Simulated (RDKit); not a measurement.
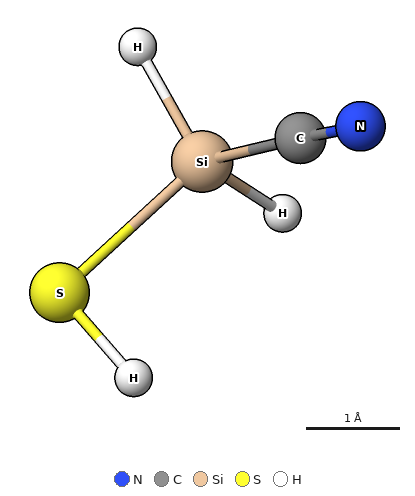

**Figure 1.** The structure as given in the input (ball-and-stick view, seen at a tilt). Bond lengths as drawn: C–N 1.15 Å, C–Si 1.87 Å, H–S 1.33 Å, H–Si 1.45 to 1.46 Å and S–Si 2.15 Å.

## Run report: CH3NSSi, geometry relaxation

System: CH3NSSi, SMILES N#C[SiH2]S.
Method: UFF (RDKit 2026.09.1).

The geometry comes from this level: GFN2-xTB.

### The input (job.py)
```python
# UFF minimise with RDKit
import json
import numpy as np
from rdkit import Chem
from rdkit.Chem import AllChem

molecule = Chem.MolFromMolFile("mol.sdf", removeHs=False)
symbols = [a.GetSymbol() for a in molecule.GetAtoms()]
start = molecule.GetConformer().GetPositions().copy()

ff = AllChem.UFFGetMoleculeForceField(molecule)
e0 = ff.CalcEnergy()
print(f"start   E = {e0:.5f} kcal/mol")
path, flag, n = [], 1, 0
while flag and n < 2000:
    flag = ff.Minimize(maxIts=20, forceTol=0.0001)
    n += 20
    path.append((n, ff.CalcEnergy(), molecule.GetConformer().GetPositions().tolist()))
    print(f"{n:5d}   E = {path[-1][1]:.5f} kcal/mol")
print("converged" if flag == 0 else "iteration limit reached")
final = molecule.GetConformer().GetPositions()
for a, p in zip(symbols, final):
    print(f"{a:<2} {p[0]:11.5f} {p[1]:11.5f} {p[2]:11.5f}")
print(f"energy gained {e0 - path[-1][1]:.4f} kcal/mol")
json.dump(dict(symbols=symbols, start=start.tolist(), start_energy=e0, energy=path[-1][1], final=final.tolist(), path=path, success=flag == 0), open("results.json", "w"))
```

### File mol.sdf
```

     RDKit          3D

  7  6  0  0  0  0  0  0  0  0999 V2000
   -0.6921   -2.2295    1.0512 N   0  0  0  0  0  0  0  0  0  0  0  0
   -0.2189   -1.2305    0.7524 C   0  0  0  0  0  0  0  0  0  0  0  0
    0.5333    0.3941    0.2231 Si  0  0  0  0  0  4  0  0  0  0  0  0
   -0.9067    1.3805   -1.0296 S   0  0  0  0  0  0  0  0  0  0  0  0
    1.7328    0.0763   -0.5410 H   0  0  0  0  0  0  0  0  0  0  0  0
    0.6999    1.2524    1.3809 H   0  0  0  0  0  0  0  0  0  0  0  0
   -1.1482    0.3567   -1.8369 H   0  0  0  0  0  0  0  0  0  0  0  0
  2  1  3  0
  3  2  1  0
  4  3  1  0
  5  3  1  0
  6  3  1  0
  7  4  1  0
M  END
$$$$
```

Launched with:
```bash
python job.py
```

### The program's output
```
start   E = 3.05587 kcal/mol
   20   E = -0.33467 kcal/mol
   40   E = -0.33491 kcal/mol
converged
N     -0.67800    -2.22994     1.11214
C     -0.23550    -1.21900     0.76432
Si     0.45843     0.36765     0.21802
S     -0.98916     1.40599    -0.97913
H      1.66956     0.12384    -0.57935
H      0.79923     1.18342     1.39293
H     -1.02446     0.36804    -1.92883
energy gained 3.3908 kcal/mol
```

### Trajectory as extended XYZ (Å, eV, eV/Å), 2 frames, from step=20 to step=40
```
7
Properties=species:S:1:pos:R:3 step=20 energy=-0.01451
N    -0.6790   -2.2293    1.1085
C    -0.2356   -1.2182    0.7623
Si    0.4596    0.3686    0.2181
S    -0.9859    1.4073   -0.9811
H     1.6720    0.1244   -0.5773
H     0.7987    1.1841    1.3936
H    -1.0297    0.3630   -1.9239
7
Properties=species:S:1:pos:R:3 step=40 energy=-0.01452
N    -0.6780   -2.2299    1.1121
C    -0.2355   -1.2190    0.7643
Si    0.4584    0.3676    0.2180
S    -0.9892    1.4060   -0.9791
H     1.6696    0.1238   -0.5794
H     0.7992    1.1834    1.3929
H    -1.0245    0.3680   -1.9288
```

### Summary

- outcome: converged
- total energy: −0.000534 hartree
- hardware: 1 thread of Arm Neoverse V1, 24 GiB of memory available, shared host
- peak memory: 0.073 GiB

The RDKit run behind this (7 atoms in its input) took 0.2 s (wall time) on one thread of Arm Neoverse V1. The machine was shared, so the time is rough.
